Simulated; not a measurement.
# What MgAs2 (built on the sites of a database entry of SrN2) distorts into, part 4 of 4

Which phase does MgAs2 (built on the sites of a database entry of SrN2) fall into along its unstable mode, and how much energy does it gain?

DFT PBE+D3(BJ), scalar-relativistic, plane waves, PAW.

So far. Step 4 (The mode frozen in, largest atomic shift 0.14 Å): The run ends at a pressure of 0.28 GPa, with forces up to 0.13 eV/Å. Step 5 (Energy along the mode, all amplitudes (two of the runs …): The lowest of the steps tried is at 0.14 Å, 0.919 meV/atom below the parent; the bottom of the well need not coincide with a step.

The structure was built from a prototype and need not be the compound's stable phase.

## Step 6: Relaxing from the distorted cell (continued)

Relaxation path (22 of 38):

```
step  energy less that of the first step (eV)  largest force component (eV/Å)  pressure (GPa)  volume (Å³)
   1                                   0.0000                          0.1229            0.28       226.10
   3                                  -0.1075                          0.2973           -0.61       230.87
   5                                  -0.4517                          0.3187           -0.47       235.13
   6                                  -0.5595                          0.1890            0.01       234.03
   8                                  -0.6777                          0.1402           -0.18       237.33
  10                                  -0.7567                          0.1809            1.05       231.45
  12                                  -0.8024                          0.0573           -0.75       237.08
  13                                  -0.7966                          0.0800            0.42       233.53
  15                                  -0.8154                          0.0455            0.03       234.64
  17                                  -0.8621                          0.1729            0.24       235.08
  19                                  -0.9457                          0.3763            0.26       239.94
  20                                  -0.9442                          0.5200           -0.05       243.65
  22                                  -1.0236                          0.0948            0.14       242.30
  24                                  -1.0306                          0.0268            0.12       242.35
  26                                  -1.0318                          0.0060            0.01       242.80
  27                                  -1.0319                          0.0115            0.03       242.86
  29                                  -1.0320                          0.0059            0.00       242.96
  31                                  -1.0320                          0.0005            0.00       242.94
  33                                  -1.0564                          0.0114            0.00       244.11
  34                                  -1.0567                          0.0160            0.07       244.17
  36                                  -1.0570                          0.0024           -0.01       244.67
 38*                                  -1.0572                          0.0010            0.00       244.65
```

Relaxation steps marked * repeat the geometry before them on a plane-wave basis chosen anew for their cell, so energy and pressure can jump there. Other such steps can lie between the rows shown. Relaxation steps 11, 13, 20, 24 were tried and not accepted.

Forces are held to the 4 operations that the run works with; a distortion that breaks them can't arise in this run.

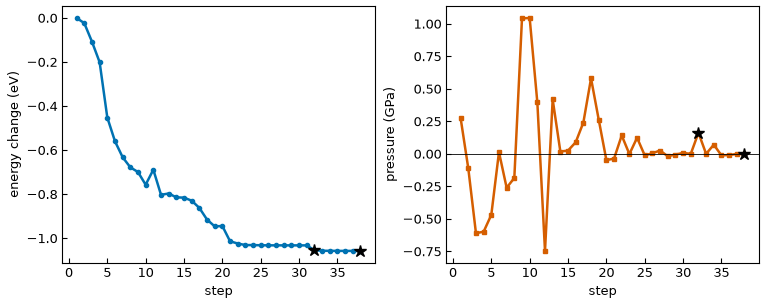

Energy and pressure along the relaxation. Stars mark steps on a basis chosen anew.

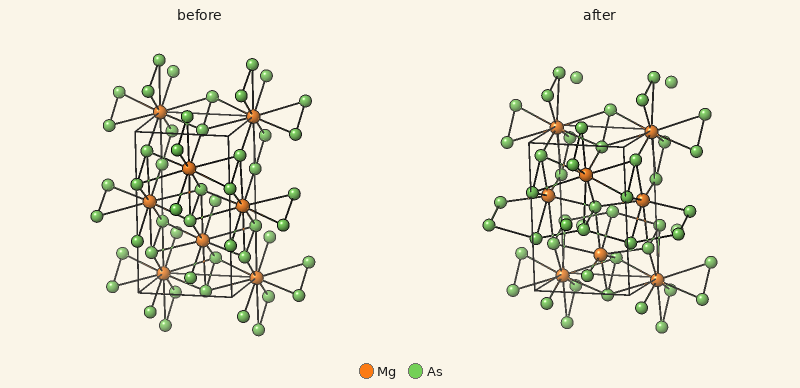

Before and after, at one scale. Bonds to atoms that aren't drawn are left out.

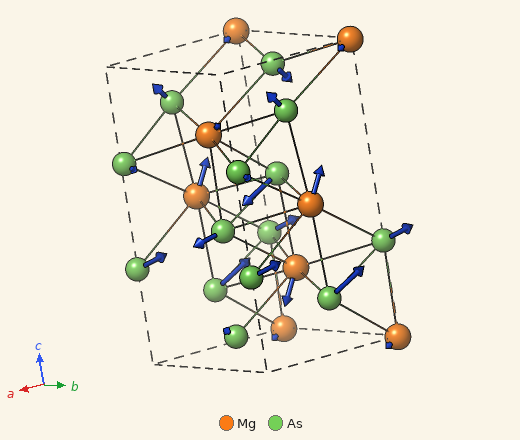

Displacements in the relaxation, exaggerated, measured against the changing cell; the longest in the cell stands for 0.94 Å. Some periodic images of atoms are drawn too.

```
     cell as run  before  after   change
           a (Å)   5.007  5.755  +14.9 %
           b (Å)   5.126  5.211   +1.6 %
           c (Å)   8.811  8.240   -6.5 %
           β (°)   88.43  81.90   -7.4 %
volume (Å³/atom)   18.84  20.39   +8.2 %
```

The atoms that moved most (Å, as changes of fractional coordinates times the final cell):

```
atom      dx      dy      dz  length
 As8  -0.079   0.079   0.937   0.944
As10   0.079  -0.079  -0.937   0.944
 As6   0.166  -0.166  -0.621   0.664
As12  -0.166   0.166   0.621   0.664
 Mg3  -0.218   0.218  -0.568   0.646
 Mg1   0.218  -0.218   0.568   0.646
 As5  -0.330   0.330   0.097   0.476
As11   0.330  -0.330  -0.097   0.476
```

Final coordinates:

```xyz
12
Lattice="-2.2495 2.2495 4.7960 3.6845 3.6845 0.0000 -5.2609 5.2609 -3.5424" Properties=species:S:1:pos:R:3 pbc="T T T"
Mg    0.1716    3.5129    0.9406
Mg   -3.7666    7.4511    0.6981
Mg   -3.9621    3.9621   -0.0004
Mg   -0.0239    0.0239    0.2421
As   -5.9301    5.9301   -0.1510
As   -1.5268    1.5268   -1.7390
As   -0.4437    4.1282    3.5048
As   -1.8669    5.5514    0.3106
As   -5.5963    5.5963    2.2314
As   -1.9236    1.9236    0.6297
As   -3.1214    6.8059   -2.4511
As   -2.2638    5.9483    2.6792
```

This step gave:

```yaml
pressure: -0.001280 GPa
volume_per_atom: 20.39 Å³
```

The distorted start has space group P2_1/m; the relaxation ends in P2_1/m.

## Step 7: The phases reached

The phases reached along the modes that were followed are set side by side.

Energies are those of the first relaxation, on the mesh of the frozen mode; space group, volume and gap are those of the last relaxation. Phases, by row:

```
               mode frozen in  space group  energy from parent (meV/atom)  volume (Å³/atom)  gap on mesh (eV)  lowest zone-centre optical mode (cm⁻¹)  largest shift (Å)
                       parent       I4/mmm                              0             18.84                 0                                       –                  –
   q = (0, 0, -0.5), 66i cm⁻¹         Cmcm                         -75.79             19.49                 0                                  -198.5              0.808
q = (0, -0.5, 0.25), 41i cm⁻¹       P2_1/m                         -89.18             20.39                 0                                       –              0.997
```

## Step 8: Summary of results

- unstable mode of the parent: q = (0, -0.5, 0.25), 41i cm⁻¹
- depth at the lowest point sampled: 0.919 meV/atom
- largest atomic shift at that point: 0.14 Å
- space group reached (within 0.01 Å): P2_1/m
- energy gained over the parent (first relaxation, on the mesh of the frozen mode): 89.2 meV/atom
- volume per atom, phase reached: 20.4 Å³

Along this mode the structure falls into P2_1/m, 89.2 meV/atom below the parent. At the parent's cell the well is 0.919 meV/atom deep on the steps tried, with its lowest point at a shift of 0.14 Å. Relaxing atoms and cell changes the gain by +88.26 meV/atom against the lowest step (energies at zero smearing). Most of the total comes from this relaxation. The modes of the phase reached were not computed on this path. How so shallow a well moves with the k mesh was not tested. Of the 2 patterns followed to their end from this parent, this one reaches the lowest energy. Each path keeps the symmetry of its pattern, so a lower phase may lie along a pattern not tried. With no gap, or one that is small against the smearing, the frequencies hang on the k mesh and the smearing, most of all near Kohn anomalies. In the phonons the program treats the change of the C6 weights of the dispersion term with coordination only in part. The starting cell was built on a prototype and not taken from a measurement, so the phase need not exist.

Measured cost: 6.1 min on 8 threads of AMD EPYC 9R14 (Zen 4), shared host (cell relaxation, PBE+D3(BJ), MgAs2, 12 atoms, k-mesh 8×8×4, cutoff 420 eV).

[Logs are printed without paths, hosts, clocks, repeated set-up lines and the standing remarks that a program may print on its own settings, such as how far it seeks lower states.]

[Hosts, paths, dates, database ids (printed as entryN), source tags and the programs' standing remarks are cut or masked in the printed files.]
